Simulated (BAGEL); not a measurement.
# AlHBrO (SMILES [OH][Al][Br]) at CASSCF(5,4)/6-31G(d) (density fitting with svp-jkfit, spherical functions, 5 states averaged)

What is the energy difference between two shapes of AlHBrO at CASSCF(5,4)/6-31G* (density fitting with svp-jkfit, spherical functions, 5 states averaged)? 

The results are computed with BAGEL 1.2.2.

12 further runs of the same task are left out: 8 for a known fault of the program, 2 that didn't finish, 2 set aside as unsound or not needed.

### 1 The system as given

The species is AlHBrO (4 atoms), meant as a doublet with charge 0. As SMILES, `[OH][Al][Br]`. Geometry: relaxed at PBE0-D4/def2-TZVP.

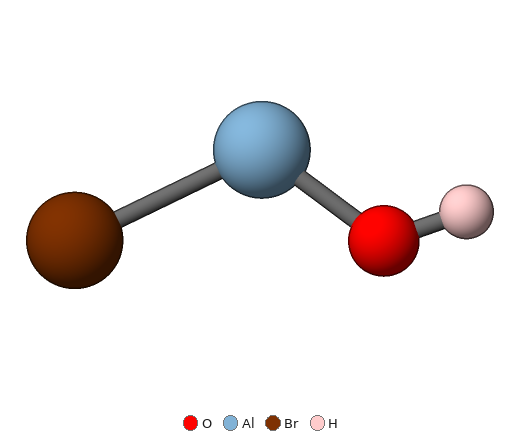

The structure, seen from a chosen angle (oxygen red, aluminium light blue, bromine brown, hydrogen pink).

### 2 Energy and forces at CASSCF(5,4)/6-31G(d) (density fitting with svp-jkfit, spherical functions, 5 states averaged)

input.json reads:

```json
{ "bagel": [

{
  "title": "molecule",
  "basis": "6-31gs.json",
  "df_basis": "svp-jkfit",
  "angstrom": false,
  "geometry": [
    { "atom": "O", "xyz": [ -0.78971655,  1.05484512, -1.37779932 ] },
    { "atom": "Al", "xyz": [ -0.19029542, -0.40629112,  1.40784596 ] },
    { "atom": "Br", "xyz": [  3.28982421, -2.90961131,  1.57981104 ] },
    { "atom": "H", "xyz": [ -2.20474347,  2.14748477, -1.64821913 ] }
  ]
},
{ "title": "hf", "charge": 1 },
{
  "title": "force",
  "target": 0,
  "method": [
    {
      "title": "casscf",
      "nstate": 5,
      "nact": 4,
      "nclosed": 26,
      "nspin": 1,
      "maxiter": 200,
      "natocc": true
    }
  ]
}

]}
```

The basis set 6-31G* is read from a file made from the Basis Set Exchange's data (not shown).

Launch:

```bash
$ BAGEL_NUM_THREADS=1 BAGEL input.json > input.out
```

Output:

```text
* using 1 threads per process

  ===============================================================
  ===============================================================

  *** Geometry ***

  { "atom" : "O", "xyz" : [     -0.789717,      1.054845,     -1.377799 ] },
  { "atom" : "Al", "xyz" : [     -0.190295,     -0.406291,      1.407846 ] },
  { "atom" : "Br", "xyz" : [      3.289824,     -2.909611,      1.579811 ] },
  { "atom" : "H", "xyz" : [     -2.204743,      2.147485,     -1.648219 ] },

  Number of auxiliary basis functions:      489

  Since a DF basis is specified, we compute 2- and 3-index integrals:
    o Being stored without compression. Storage requirement is 0.017 GB

  Number of basis functions:       66
  Number of electrons      :       57

    * METHOD: MOLECULE                             0.23

  *** RHF ***

  === Nuclear Repulsion ===
   193.8399250872

[... 8 lines left out ...]
    * SCF iteration converged.
[... 1 line left out ...]
    * Permanent dipole moment:
[... 23 lines left out ...]
    * Second-order optimization converged. *
[... 15 lines left out ...]
     * ci vector, state   0, <S^2> = 0.7500
[... 5 lines left out ...]
     * ci vector, state   1, <S^2> = 0.7500
[... 7 lines left out ...]
     * ci vector, state   2, <S^2> = 0.7500
[... 5 lines left out ...]
     * ci vector, state   3, <S^2> = 0.7500
[... 6 lines left out ...]
     * ci vector, state   4, <S^2> = 0.7500
[... 5 lines left out ...]
    * Permanent dipole moment: Unrelaxed
[... 2 lines left out ...]
  === CASSCF Z-vector iteration ===

         0      0.0012163590     0.0058100026      0.14
         1      0.0004395958     0.0061521819      0.13
         2      0.0003370160     0.0061476253      0.13
[... 78 lines of this table left out ...]
        81      0.0000000005     0.0000000075      0.14
    * Permanent dipole moment: Relaxed
           (    1.080658,    -0.662664,    -0.253450) a.u.

  * Nuclear energy gradient

    o Atom   0
        x          0.0106370868
        y         -0.0076905974
        z          0.0006338753
    o Atom   1
        x         -0.0053871030
        y          0.0035736952
        z          0.0005402725
    o Atom   2
        x          0.0049954461
        y         -0.0035387834
        z          0.0001006966
    o Atom   3
        x         -0.0102454282
        y          0.0076556856
        z         -0.0012748433
  * Gradient computed with                             13.05

    * METHOD: FORCE                               15.36

  ===============================================================
```

Wall time 17 s (1 thread of Intel Xeon Platinum 8488C (Sapphire Rapids), shared host); peak memory 0.16 GiB.

The roots found:

```tsv
excited state	energy (eV)
1	3.538
2	3.878
3	4.055
4	5.805
```

### 3 The distorted shape

casscf.json reads:

```json
{ "bagel": [

{
  "title": "molecule",
  "basis": "6-31gs.json",
  "df_basis": "svp-jkfit",
  "angstrom": "false",
  "geometry": [
    { "atom": "O", "xyz": [    -0.99956118,     1.05615281,    -1.40379817 ] },
    { "atom": "Al", "xyz": [    -0.23444509,    -0.40135704,     1.47100061 ] },
    { "atom": "Br", "xyz": [     3.35517472,    -2.90198816,     1.62923494 ] },
    { "atom": "H", "xyz": [    -2.14912694,     2.10955041,    -1.45649696 ] }
  ]
},

{ "title": "hf", "charge": 1 },

{
  "title": "force",
  "target": 0,
  "method": [
    {
      "title": "casscf",
      "nstate": 5,
      "nact": 4,
      "nclosed": 26,
      "nspin": 1,
      "maxiter": 200,
      "natocc": "true"
    }
  ]
}

]}
```

The basis set 6-31G* is read from a file made from the Basis Set Exchange's data (not shown).

Launch:

```bash
$ BAGEL_NUM_THREADS=1 BAGEL casscf.json > casscf.out
```

Output:

```text
* using 1 threads per process

  ===============================================================
  ===============================================================

  *** Geometry ***

  { "atom" : "O", "xyz" : [     -0.999561,      1.056153,     -1.403798 ] },
  { "atom" : "Al", "xyz" : [     -0.234445,     -0.401357,      1.471001 ] },
  { "atom" : "Br", "xyz" : [      3.355175,     -2.901988,      1.629235 ] },
  { "atom" : "H", "xyz" : [     -2.149127,      2.109550,     -1.456497 ] },

  Number of auxiliary basis functions:      489

  Since a DF basis is specified, we compute 2- and 3-index integrals:
    o Being stored without compression. Storage requirement is 0.017 GB

  Number of basis functions:       66
  Number of electrons      :       57

    * METHOD: MOLECULE                             0.24

  *** RHF ***

  === Nuclear Repulsion ===
   190.1155335775

[... 8 lines left out ...]
    * SCF iteration converged.
[... 1 line left out ...]
    * Permanent dipole moment:
[... 23 lines left out ...]
    * Second-order optimization converged. *
[... 15 lines left out ...]
     * ci vector, state   0, <S^2> = 0.7500
[... 6 lines left out ...]
     * ci vector, state   1, <S^2> = 0.7500
[... 12 lines left out ...]
     * ci vector, state   2, <S^2> = 0.7500
[... 8 lines left out ...]
     * ci vector, state   3, <S^2> = 0.7500
[... 10 lines left out ...]
     * ci vector, state   4, <S^2> = 0.7500
[... 7 lines left out ...]
    * Permanent dipole moment: Unrelaxed
[... 2 lines left out ...]
  === CASSCF Z-vector iteration ===

         0      0.0012505539     0.0064140993      0.13
         1      0.0005303718     0.0070711397      0.13
         2      0.0005091606     0.0071130243      0.13
[... 145 lines of this table left out ...]
        93      0.0000000006     0.0000000063      0.14
    * Permanent dipole moment: Relaxed
           (    1.066069,    -0.700368,    -0.453105) a.u.

  * Nuclear energy gradient

    o Atom   0
        x         -0.1660759641
        y          0.1583981874
        z         -0.0379257300
    o Atom   1
        x         -0.0117709390
        y         -0.0002991476
        z          0.0250673602
    o Atom   2
        x          0.0171788344
        y         -0.0114653972
        z          0.0009810508
    o Atom   3
        x          0.1606680693
        y         -0.1466336418
        z          0.0118773196
  * Gradient computed with                             14.74

    * METHOD: FORCE                               29.47

  ===============================================================
```

It took 32 s on 1 thread of Intel Xeon Platinum 8488C (Sapphire Rapids), shared host; peak memory 0.13 GiB.

The roots found:

```tsv
excited state	energy (eV)
1	3.402
2	3.607
3	3.834
4	5.516
```

### 4 Outcome

At CASSCF(5,4)/6-31G* (density fitting with svp-jkfit, spherical functions, 5 states averaged):

| quantity | value |
| --- | --- |
| first shape: energy of the lowest of 5 roots | -2889.51686 Eh |
| first shape: dipole moment (lowest root) | 3.29 D |
| first shape: largest force on an atom | 0.676 eV/Å |
| first shape: lowest excitation energy within this active space | 3.54 eV |
| distorted shape: energy of the lowest of 5 roots | -2889.49197 Eh |
| distorted shape: dipole moment (lowest root) | 3.44 D |
| distorted shape: largest force on an atom | 11.962 eV/Å |
| distorted shape: lowest excitation energy within this active space | 3.40 eV |
| energy change with the atoms displaced | 0.677 eV |

With the atoms displaced the energy rises by 0.68 eV (15.6 kcal/mol). The first shape isn't relaxed at this level, so the change isn't measured from a minimum. The largest force (first shape) is 0.68 eV/Å: the shape isn't a stationary point for this species at this level. The orbitals (first shape) are averaged over several states, so each root lies above its own optimum (it can stand above Hartree-Fock), and forces and dipoles share that bias. The orbitals (distorted shape) are averaged over several states, so each root lies above its own optimum (it can stand above Hartree-Fock), and forces and dipoles share that bias.
